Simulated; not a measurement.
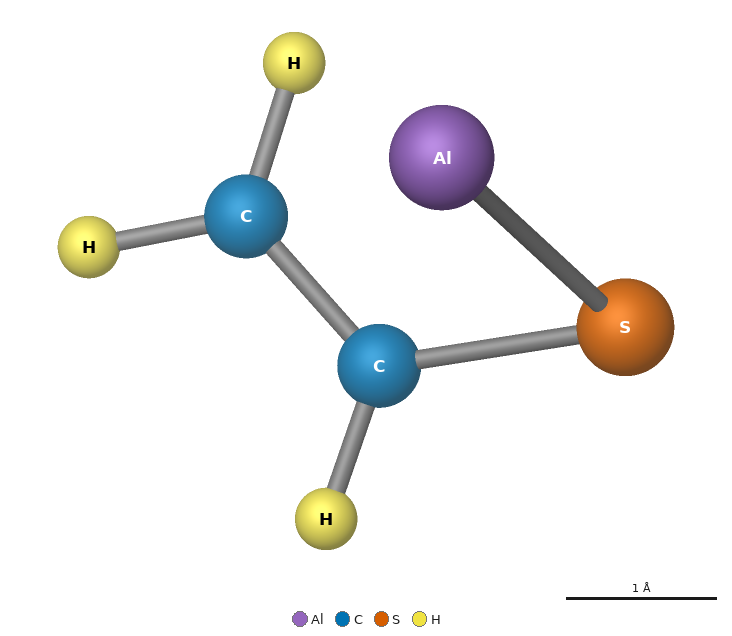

A ball-and-stick model of a molecule.

Which formula does it have?

C2H3AlS, 7 atoms: 2 carbon, 3 hydrogen, 1 aluminium and 1 sulfur.

How many bonds of each kind are drawn?

3 C–H, 1 C–C, 1 Al–S, 1 C–S. Sticks follow a distance rule.

Which point group does it belong to?

C1.

How many sets of symmetry-equivalent atoms are there?

7: 1 Al, 1 C, 1 C, 1 S, 1 H, 1 H, 1 H.

More results for the same structure follow; atom numbers are the same in all pictures, views and colours differ. Computed geometry: PBE0-D4/def2-TZVP optimisation. No frequency run is at hand to confirm it as a minimum.

## Shape

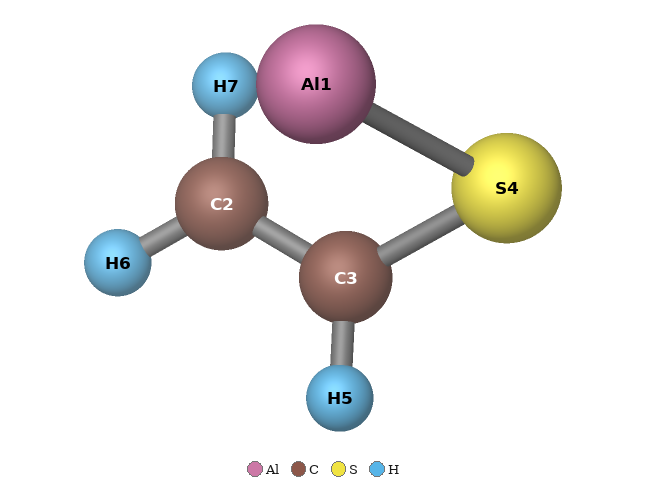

The atoms are numbered. No frequency run is at hand to confirm it as a minimum.

Which atoms are bonded, and how long are the bonds?

```json
{"bond": "Al1–S4", "length (Å)": "2.305"}
{"bond": "C2–C3", "length (Å)": "1.352"}
{"bond": "C2–H6", "length (Å)": "1.084"}
{"bond": "C2–H7", "length (Å)": "1.086"}
{"bond": "C3–S4", "length (Å)": "1.736"}
{"bond": "C3–H5", "length (Å)": "1.087"}
```

## Electronic properties

No frequency run is at hand to confirm it as a minimum. Level of theory: RKS PBE0-D4/def2-TZVPP.

Give the HOMO energy (Kohn–Sham orbital) at this level.

−6.30 eV.

What is the dispersion correction?

−15.9 kJ/mol.

Give the HOMO–LUMO gap at this level.

4.81 eV.

## Dipole moment

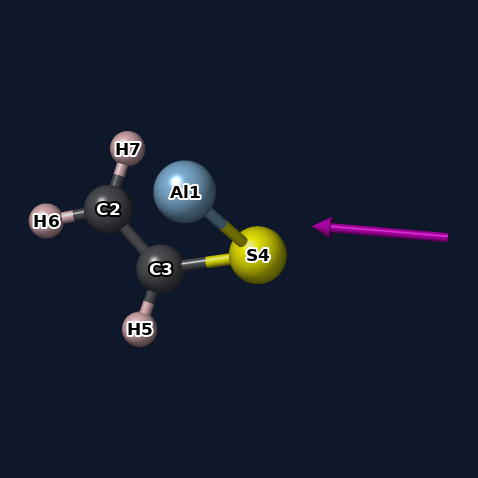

The arrow beside the molecule shows the direction of the dipole moment, from the negative to the positive end (its length means nothing). No frequency run is at hand to confirm it as a minimum. Properties computed with RKS PBE0-D4/def2-TZVP.

Estimate the dipole moment.

1.70 D; it points from the side of S4 to the side of H6 (the outermost atoms at the two ends).

## Charges

The questions are on Mulliken charges. No frequency run is at hand to confirm it as a minimum. Method: RKS PBE0-D4/def2-TZVP.

Which atom carries the highest charge (most positive or least negative)?

H7 (0.18 e).

And the lowest?

C2 (−0.33 e).

Give the Mulliken charges atom by atom.

| atom | value (e) |
| --- | --- |
| Al1 | 0.13 |
| C2 | −0.33 |
| C3 | −0.04 |
| S4 | −0.23 |
| H5 | 0.14 |
| H6 | 0.14 |
| H7 | 0.18 |

Mulliken values depend strongly on the basis set and can even reverse the polarity of a bond.

Wall time of the runs with 7 atoms in the input: PBE0-D4/def2-TZVPP, 3 s; PBE0-D4/def2-TZVP, 31 s. They ran on 2 threads of Arm Neoverse V2. Launch command: `dft run in.yaml --threads 2 --pin off --events-out ev --progress --plain --max-ram 4352MiB`. This isn't a like-for-like benchmark. The hosts were shared, and the program was a development build.
